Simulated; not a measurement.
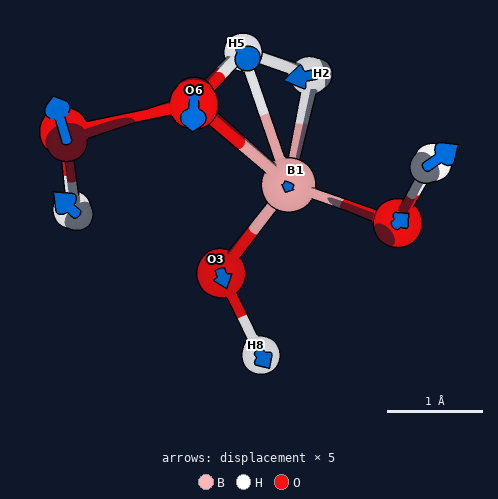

A relaxation of BH5O4. The starting structure is drawn faded, the final one solid; blue arrows show the displacements, 5 times their true length. The two geometries are superimposed by the best rigid fit.

Style: ball-and-stick. Shown at a tilt.

The reaction that was planned forms B1–O6, H2–H5 and breaks B1–H2, H5–O6 (atoms numbered from 1 in input order).

These are results of RKS PBE0-D4/def2-TZVP, partitioned rational-function steps on a Bofill-updated Hessian, not measurements.

Q: What happened in the run?

A: The largest move after the best rigid fit is that of an O atom, 0.16 Å. Largest moves by element: O 0.16 Å, H 0.13 Å, B 0.02 Å. Among the contacts that change: B–H 1.509 → 1.479 Å, B–O 1.584 → 1.600 Å, B–H 1.424 → 1.411 Å, O–O 1.417 → 1.424 Å. Bond angles that change, for instance: H–O–O 117.8° → 109.2°, B–O–H 63.2° → 61.2°, O–B–O 115.9° → 113.9°.

Timing: the run behind this (10 atoms in its input) needed 19 s of wall time on 4 threads (processor not recorded). The program was a development build.
